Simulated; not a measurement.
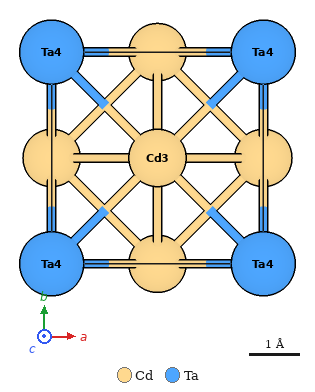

Starting structure of a crystal of TaCd3 (a generated structure, set up in Pm-3m). The picture is a ball-and-stick view of the cell of the calculation, seen along the c axis.

The start is a swapped structure.

Theory: DFT, PAW plane waves, r2SCAN+U, spin-orbit.

Input
```yaml
crystal:
  lattice:
    - [4.276722, 0.0, 0.0]
    - [0.0, 4.276722, 0.0]
    - [0.0, 0.0, 4.276722]
  atoms:
    - { symbol: Cd, position: [0.0, 0.5, 0.5] }
    - { symbol: Cd, position: [0.5, 0.0, 0.5] }
    - { symbol: Cd, position: [0.5, 0.5, 0.0] }
    - { symbol: Ta, position: [0.0, 0.0, 0.0] }
kpoints:
  mp_grid: { grid: [6, 6, 6], shift: [0, 0, 0] }
magnetization:
  noncollinear: true
  spin_orbit: true
scf:
  occupations: { method: fermi_dirac }
  lower_state_search: "off"
hamiltonian:
  pseudopotentials: { kind: paw_fr }
  xc: r2scan
  hubbard:
    projectors: all-electron-ortho-atomic
    sites: [{ species: Ta, l: d, u: 3.59, j: 0.44 }]
basis:
  ecutwfc: 500
  fft_grid_basis: typed
relax:
  max_steps: 60
  cell: { p_target: 5.0 }
  f_tol: 0.03
output:
  forces: true
  stress: true
  eigenvalues: true
  bader: true
  populations: true
  elf: true
  write_potential: true
  volumetric_format: npy
  dos:
    e_range: [-12, 8]
    de: 0.05
    projected: { site_lists: { Cd: [Cd], Ta: [Ta] } }
    method: { smearing: { sigma: 0.1, scheme: gaussian } }
checkpoint:
  read: saved_state
```

Run as
```bash
dft run input.yaml --threads 2 --pin off --max-ram 2560MiB --backend cpu --events-out ev --progress --plain --runs-dir out
```

**Where does the relaxation end?**

The energy rises by 52.4 meV per cell of the calculation in 3 accepted moves (5 points after the start). With the target pressure of 5 GPa, the enthalpy E + pV changes by −47.2 meV per cell of the calculation. All forces vanish by symmetry, so only the cell relaxes. The pressure goes from 0.47 to 4.98 GPa. The line search rejected the trial step at point 1 of the run. The SCF was repeated once at an unchanged geometry on a basis and grid sized afresh for the cell, which shifted the energy by 2.1 meV per cell of the calculation at most. The atoms keep their places relative to the cell (all moves are under 0.005 Å). The drawn cell changes as follows: a = b = c 4.277 → 4.218 Å (−1.4 %); the volume changes by −4.1 %. Some distances before and after: Cd1–Ta4 3.024 → 2.982 Å, Cd1–Cd2 3.024 → 2.982 Å. The space group stays Pm-3m (No. 221).

Step by step:

```json
{"step": "0", "E − E(0), meV/atom": "0.00", "pressure, GPa": "0.47", "volume, Å³/atom": "19.556", "note": ""}
{"step": "1", "E − E(0), meV/atom": "79.55", "pressure, GPa": "14.18", "volume, Å³/atom": "17.589", "note": "rejected"}
{"step": "2", "E − E(0), meV/atom": "9.69", "pressure, GPa": "4.36", "volume, Å³/atom": "18.859", "note": ""}
{"step": "3", "E − E(0), meV/atom": "12.86", "pressure, GPa": "5.06", "volume, Å³/atom": "18.748", "note": ""}
{"step": "4", "E − E(0), meV/atom": "12.59", "pressure, GPa": "5.00", "volume, Å³/atom": "18.758", "note": ""}
{"step": "5", "E − E(0), meV/atom": "13.10", "pressure, GPa": "4.98", "volume, Å³/atom": "18.758", "note": "same geometry, new basis"}
```

The structure at the end:

```
CELL_PARAMETERS angstrom
4.21773 0.00000 0.00000
0.00000 4.21773 0.00000
0.00000 0.00000 4.21773
ATOMIC_POSITIONS crystal
Cd 0.00000 0.50000 0.50000
Cd 0.50000 0.00000 0.50000
Cd 0.50000 0.50000 0.00000
Ta 0.00000 0.00000 0.00000
```

The end point in the same view:

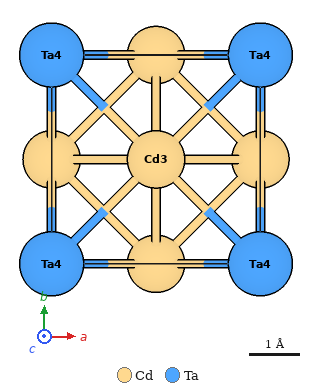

Time and hardware: the run behind this (4 atoms in its input) took 8 min of wall time on 2 threads of Arm Neoverse N1, with a peak memory of 1.1 GiB. The host was shared, and the program was a development build.
